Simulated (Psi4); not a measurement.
**SiNH2F2: single-point calculation**

System: SiNH2F2, multiplicity 2, SMILES [NH][SiH](F)F.
Method: B2PLYP/6-311+G**, UKS (Psi4 1.11).

The geometry comes from this level: PBE0-D4/def2-TZVP.

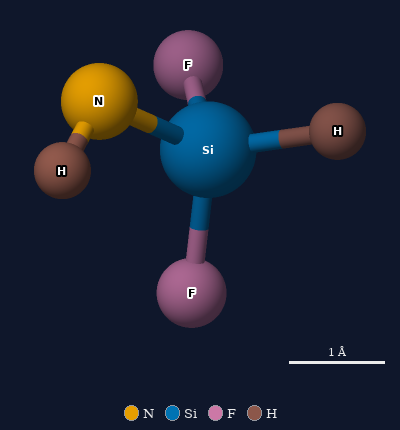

Fig. 1: The structure (ball-and-stick view, seen at a tilt).

### Input file (job.in)
```
memory 1600 mb

molecule {
  0 2
  N     -0.025400     1.001700    -0.903700
  Si     0.188000    -0.244900     0.273000
  F      1.578700    -0.941400    -0.004700
  F     -0.908600    -1.390200     0.207400
  H     -0.977800     1.156700    -1.236500
  H      0.187200     0.354100     1.618300
  symmetry c1
}

set {
  reference            uks
  puream               true
  scf_type             cd
  dft_radial_points    99
  dft_spherical_points 590
  num_frozen_docc      8
  cholesky_tolerance   0.001
  maxiter              100
}

E, wfn = energy("b2plyp/6-311+G**", return_wfn=True)
```

Run on 1 thread of Intel Xeon @ 2.50GHz (Skylake/Cascade Lake), 16 GiB of memory available, shared host.

Launch command:
```bash
psi4 -n 1 job.in job.out
```

### What the program printed
```
Psi4 1.11 release

   => Loading Basis Set <=

    Name: 6-311+G**
    Role: ORBITAL
    Keyword: BASIS

         ---------------------------------------------------------
                                   SCF
                              UKS Reference
                        1 Threads,   1525 MiB Core
         ---------------------------------------------------------

  ==> Geometry <==

    Molecular point group: c1
    Full point group: C1

    Geometry (in Angstrom), charge = 0, multiplicity = 2:

       Center              X                  Y                   Z               Mass
    ------------   -----------------  -----------------  -----------------  -----------------
         N           -0.230760690829     1.435870729442    -0.894173353956    14.003074004430
         SI          -0.017360690829     0.189270729442     0.282526646044    27.976926534650
         F            1.373339309171    -0.507229270558     0.004826646044    18.998403162730
         F           -1.113960690829    -0.956029270558     0.216926646044    18.998403162730
         H           -1.183160690829     1.590870729442    -1.226973353956     1.007825032230
         H           -0.018160690829     0.788270729442     1.627826646044     1.007825032230

  Running in c1 symmetry.

  Rotational constants: A =      0.23946  B =      0.22821  C =      0.13326 [cm^-1]
  Rotational constants: A =   7178.93790  B =   6841.48720  C =   3994.93146 [MHz]
  Nuclear repulsion =  175.745953143268252

  Charge       = 0
  Multiplicity = 2
  Electrons    = 41
  Nalpha       = 21
  Nbeta        = 20

  ==> Algorithm <==

  SCF Algorithm Type is CD.
  DIIS enabled.
  MOM disabled.
  Fractional occupation disabled.
  Guess Type is SAD.
  Energy threshold   = 1.00e-06
  Density threshold  = 1.00e-06
  Integral threshold = 1.00e-12

  ==> Primary Basis <==

  Basis Set: 6-311+G**
    Blend: 6-311+G**
    Number of shells: 52
    Number of basis functions: 108
    Number of Cartesian functions: 112
    Spherical Harmonics?: true
    Max angular momentum: 2

  ==> DFT Potential <==

   => LibXC <=

    Version 7.1.2

   => Composite Functional: B2PLYP <=

    B2PLYP Double Hybrid Exchange-Correlation Functional

    Deriv               =              1
    GGA                 =           TRUE
    Meta                =          FALSE

    Exchange Hybrid     =           TRUE
    MP2 Hybrid          =           TRUE

   => Exchange Functionals <=

    0.4700     XC_GGA_X_B88

   => Exact (HF) Exchange <=

    0.5300               HF

   => Correlation Functionals <=

    0.7300     XC_GGA_C_LYP

   => MP2 Correlation <=

    0.2700       MP2

   => LibXC Density Thresholds  <==

    XC_GGA_C_LYP:  1.00E-14
    XC_GGA_X_B88:  1.00E-15

   => Molecular Quadrature <=

    Radial Scheme          =       TREUTLER
    Pruning Scheme         =           NONE
    Nuclear Scheme         =       TREUTLER

    Blocking Scheme        =         OCTREE
    BS radius alpha        =              1
    Pruning alpha          =              1
    Radial Points          =             99
    Spherical Points       =            590
    Total Points           =         338701
    Total Blocks           =           2497
    Max Points             =            256
    Max Functions          =            108
    Weights Tolerance      =       1.00E-15

  ==> Integral Setup <==

  ==> CDJK: Cholesky-decomposed J/K Matrices <==

    J tasked:                     Yes
    K tasked:                     Yes
    wK tasked:                     No
    Integrals threads:              1
    Memory [MiB]:                 358
    Algorithm:                   Core
    Integral Cache:              NONE
    Schwarz Cutoff:             1E-12
    Cholesky tolerance:      1.00E-03
    No. Cholesky vectors:         323

  Cached 100.0% of DFT collocation blocks in 0.767 [GiB].

  Minimum eigenvalue in the overlap matrix is 1.2534380212E-03.
  Reciprocal condition number of the overlap matrix is 1.7768231504E-04.
    Using symmetric orthogonalization.

  ==> Pre-Iterations <==

  SCF Guess: Superposition of Atomic Densities via on-the-fly atomic UHF (no occupation information).

   -------------------------
    Irrep   Nso     Nmo
   -------------------------
     A        108     108
   -------------------------
    Total     108     108
   -------------------------

  ==> Iterations <==

                        Total Energy        Delta E     RMS |[F,P]|

   @UKS iter SAD:  -543.92614467051487   -5.43926e+02   0.00000e+00
   @UKS iter   1:  -544.57057601796146   -6.44431e-01   6.59398e-03 ADIIS/DIIS
   @UKS iter   2:  -544.57917252002233   -8.59650e-03   6.71108e-03 ADIIS/DIIS
   @UKS iter   3:  -544.77580563150173   -1.96633e-01   4.68508e-04 ADIIS/DIIS
   @UKS iter   4:  -544.77823410388044   -2.42847e-03   2.11973e-04 ADIIS/DIIS
   @UKS iter   5:  -544.77880075860685   -5.66655e-04   1.12119e-04 ADIIS/DIIS
   @UKS iter   6:  -544.77897900718085   -1.78249e-04   5.50119e-05 DIIS
   @UKS iter   7:  -544.77911732634823   -1.38319e-04   3.33358e-05 DIIS
   @UKS iter   8:  -544.77920120779629   -8.38814e-05   2.54891e-05 DIIS
   @UKS iter   9:  -544.77926022512111   -5.90173e-05   2.07502e-05 DIIS
   @UKS iter  10:  -544.77930917731226   -4.89522e-05   1.27203e-05 DIIS
   @UKS iter  11:  -544.77933784574634   -2.86684e-05   4.34992e-06 DIIS
   @UKS iter  12:  -544.77933994393118   -2.09818e-06   1.38075e-06 DIIS
   @UKS iter  13:  -544.77934004679082   -1.02860e-07   3.76171e-07 DIIS
  Energy and wave function converged.

  ==> Post-Iterations <==

   Electrons on quadrature grid:
      Nalpha   =   21.0000001551 ; deviation = 1.551e-07
      Nbeta    =   20.0000001772 ; deviation = 1.772e-07
      Ntotal   =   41.0000003324 ; deviation = 3.324e-07

   @Spin Contamination Metric:   4.404518824E-03
   @S^2 Expected:                7.500000000E-01
   @S^2 Observed:                7.544045188E-01
   @S   Expected:                5.000000000E-01
   @S   Observed:                5.000000000E-01

    Orbital Energies [Eh]
    ---------------------

    Alpha Occupied:

       1A    -67.322371     2A    -25.372293     3A    -25.368506
       4A    -14.889139     5A     -5.721218     6A     -3.978528
       7A     -3.976709     8A     -3.974630     9A     -1.395292
      10A     -1.375289    11A     -1.008116    12A     -0.684584
      13A     -0.611218    14A     -0.594108    15A     -0.587233
      16A     -0.554283    17A     -0.542772    18A     -0.530243
      19A     -0.477219    20A     -0.426936    21A     -0.405687

    Alpha Virtual:

      22A      0.019705    23A      0.042563    24A      0.044378
      25A      0.046264    26A      0.097821    27A      0.121889
      28A      0.137778    29A      0.144555    30A      0.158811
      31A      0.165508    32A      0.188342    33A      0.212248
      34A      0.228369    35A      0.259786    36A      0.288232
      37A      0.308081    38A      0.319728    39A      0.332633
      40A      0.345775    41A      0.362181    42A      0.371461
      43A      0.377443    44A      0.433888    45A      0.459667
      46A      0.487612    47A      0.556377    48A      0.635361
      49A      0.691996    50A      0.729316    51A      0.799863
      52A      0.862581    53A      0.915741    54A      0.947902
      55A      1.023534    56A      1.066090    57A      1.171061
      58A      1.271476    59A      1.276474    60A      1.319617
      61A      1.365584    62A      1.380098    63A      1.416539
      64A      1.467895    65A      1.485265    66A      1.500224
      67A      1.505489    68A      1.590929    69A      1.638945
      70A      1.670987    71A      1.997160    72A      2.064253
      73A      2.079418    74A      2.121366    75A      2.207371
      76A      2.373560    77A      2.422032    78A      2.634605
      79A      2.706652    80A      2.762473    81A      3.078694
      82A      3.919727    83A      3.928221    84A      3.932186
      85A      3.938608    86A      3.938821    87A      3.948622
      88A      4.002482    89A      4.010634    90A      4.054819
      91A      4.088937    92A      4.286359    93A      4.431527
      94A      4.559435    95A      5.933078    96A      6.527396
      97A      6.536612    98A      6.568478    99A      6.600945
     100A      6.619883   101A      6.630534   102A     11.731013
     103A     11.780816   104A     11.787211   105A     35.950359
     106A     67.561528   107A     67.577051   108A    142.285379

    Beta Occupied:

       1A    -67.322660     2A    -25.372273     3A    -25.368285
       4A    -14.866775     5A     -5.721567     6A     -3.978777
       7A     -3.977046     8A     -3.975106     9A     -1.394891
      10A     -1.374859    11A     -0.931434    12A     -0.680916
      13A     -0.609369    14A     -0.589886    15A     -0.582737
      16A     -0.550688    17A     -0.537074    18A     -0.527552
      19A     -0.458932    20A     -0.379415

    Beta Virtual:

      21A     -0.089518    22A      0.022328    23A      0.045051
      24A      0.046408    25A      0.049535    26A      0.098497
      27A      0.123714    28A      0.141709    29A      0.160473
      30A      0.165879    31A      0.169243    32A      0.207743
      33A      0.215503    34A      0.237562    35A      0.259947
      36A      0.289685    37A      0.308531    38A      0.322590
      39A      0.334169    40A      0.345907    41A      0.362227
      42A      0.373749    43A      0.382155    44A      0.435318
      45A      0.460658    46A      0.490422    47A      0.560231
      48A      0.637916    49A      0.705747    50A      0.736719
      51A      0.809011    52A      0.923156    53A      0.934942
      54A      0.956021    55A      1.031964    56A      1.066920
      57A      1.192598    58A      1.273336    59A      1.280917
      60A      1.323392    61A      1.373990    62A      1.397080
      63A      1.417808    64A      1.468762    65A      1.491268
      66A      1.500743    67A      1.506249    68A      1.596569
      69A      1.642021    70A      1.676721    71A      2.019844
      72A      2.065293    73A      2.096527    74A      2.126690
      75A      2.262368    76A      2.415640    77A      2.481354
      78A      2.642775    79A      2.722183    80A      2.769149
      81A      3.096871    82A      3.928875    83A      3.932376
      84A      3.937922    85A      3.938997    86A      3.948728
      87A      4.001147    88A      4.006745    89A      4.015376
      90A      4.066937    91A      4.092481    92A      4.289015
      93A      4.431894    94A      4.577027    95A      5.933278
      96A      6.527484    97A      6.536720    98A      6.568470
      99A      6.601315   100A      6.619927   101A      6.630937
     102A     11.730830   103A     11.780683   104A     11.787031
     105A     35.968271   106A     67.561609   107A     67.577158
     108A    142.285127

    Final Occupation by Irrep:
              A
    DOCC [    20 ]
    SOCC [     1 ]
    NA   [    21 ]
    NB   [    20 ]

  @UKS Final Energy:  -544.77934004679082

   => Energetics <=

    Nuclear Repulsion Energy =            175.7459531432682525
    One-Electron Energy =               -1105.0379279759272322
    Two-Electron Energy =                 408.2410667717451815
    DFT Exchange-Correlation Energy =     -23.7284319858769699
    Empirical Dispersion Energy =           0.0000000000000000
    VV10 Nonlocal Energy =                  0.0000000000000000
    Total Energy =                       -544.7793400467908214

  UHF NO Occupations:
  HONO-2 :   19  A 1.9996398
  HONO-1 :   20  A 1.9986400
  HONO-0 :   21  A 1.0000000
  LUNO+0 :   22  A 0.0013600
  LUNO+1 :   23  A 0.0003602
  LUNO+2 :   24  A 0.0003012
  LUNO+3 :   25  A 0.0001787

Computation Completed

Properties will be evaluated at   0.000000,   0.000000,   0.000000 [a0]

Properties computed using the SCF density matrix

 Multipole Moments:

 ------------------------------------------------------------------------------------
     Multipole            Electronic (a.u.)      Nuclear  (a.u.)        Total (a.u.)
 ------------------------------------------------------------------------------------

 L = 1.  Multiply by 2.5417464519 to convert [e a0] to [Debye]
 Dipole X            :          0.6676146           -1.3705963           -0.7029816
 Dipole Y            :         -3.1317924            3.6106995            0.4789071
 Dipole Z            :          0.0075915            0.1753524            0.1829439
 Magnitude           :                                                    0.8700596

 ------------------------------------------------------------------------------------

	total time  =         24 seconds =       0.40 minutes

   => Loading Basis Set <=

    Name: (6-311+G** AUX)
    Role: RIFIT
    Keyword: DF_BASIS_MP2

	 --------------------------------------------------------
	                          DF-MP2
	      2nd-Order Density-Fitted Moller-Plesset Theory
	              UMP2 Wavefunction,   1 Threads

	 --------------------------------------------------------

	 --------------------------------------------------------
	                 NBF =   108, NAUX =   525
	 --------------------------------------------------------
	   CLASS    FOCC     OCC    AOCC    AVIR     VIR    FVIR
	   ALPHA       8      21      13      87      87       0
	    BETA       8      20      12      88      88       0
	 --------------------------------------------------------

	-----------------------------------------------------------
	 ==================> DF-MP2 Energies <====================
	-----------------------------------------------------------
	 Reference Energy          =    -544.7793400467908214 [Eh]
	 Singles Energy            =      -0.0000000000000000 [Eh]
	 Same-Spin Energy          =      -0.2057901275333732 [Eh]
	 Opposite-Spin Energy      =      -0.5769259106963071 [Eh]
	 Correlation Energy        =      -0.7827160382296803 [Eh]
	 Total Energy              =    -545.5620560850204583 [Eh]
	-----------------------------------------------------------
	 ================> DF-SCS-MP2 Energies <==================
	-----------------------------------------------------------
	 SCS Same-Spin Scale       =       0.3333333333333333 [-]
	 SCS Opposite-Spin Scale   =       1.2000000000000000 [-]
	 SCS Same-Spin Energy      =      -0.0685967091777911 [Eh]
	 SCS Opposite-Spin Energy  =      -0.6923110928355685 [Eh]
	 SCS Correlation Energy    =      -0.7609078020133595 [Eh]
	 SCS Total Energy          =    -545.5402478488041424 [Eh]
	-----------------------------------------------------------

    B2PLYP Energy Summary
    ---------------------
    DFT Reference Energy                  =  -544.7793400467908214
    Scaled MP2 Correlation                =    -0.2113333303220137
    @Final double-hybrid DFT total energy =  -544.9906733771127847

	total time  =          1 seconds =       0.02 minutes

    Psi4 run time: 0:00:24.81
```

### Key numbers

| quantity | value |
| --- | --- |
| outcome | converged |
| total energy | −544.990673 hartree |
| SCF energy | −544.779340 hartree |
| basis functions | 108 |
| ⟨S²⟩ | 0.754 |
| wall time | 26 s |
| peak memory | 1 GiB |
